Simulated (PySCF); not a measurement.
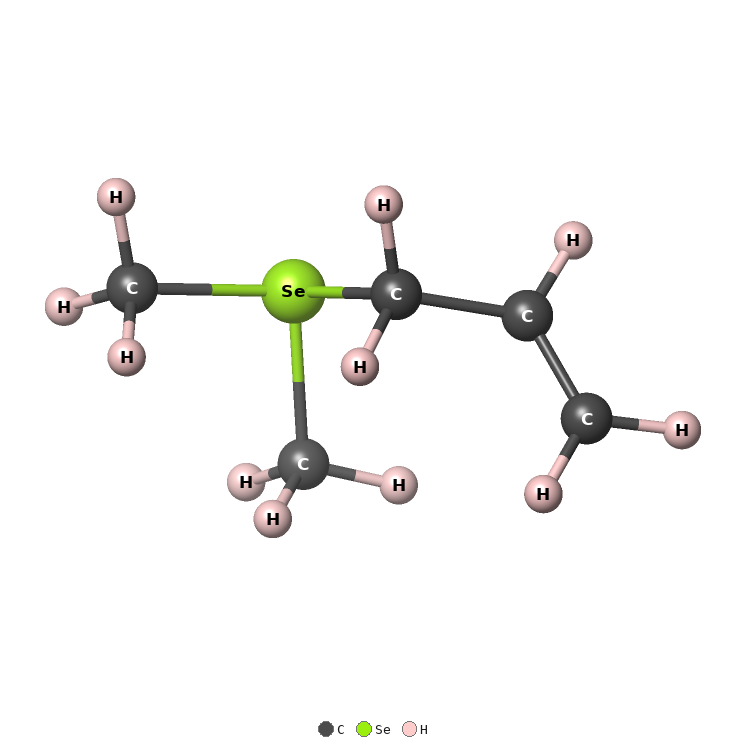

The species has charge +1 and is a spin singlet. Computed geometry: GFN2-xTB optimisation. No frequency run is at hand to confirm it as a minimum. Level of theory: B3LYP/pcJ-1 (pcSseg-1 on Se), gas phase (PySCF 2.14.0).

Q: Estimate the HOMO energy (Kohn–Sham orbital).

A: −11.78 eV.

Q: Estimate the HOMO–LUMO gap.

A: 6.38 eV.

The geometry is semi-empirical. Around Se such bond lengths and angles can be off by a tenth of an ångström or more and by several degrees, and values that hang on the shape move with them.

Timing: the PySCF run behind this (17 atoms in its input) needed 2.7 min of wall time on one thread (processor not recorded).
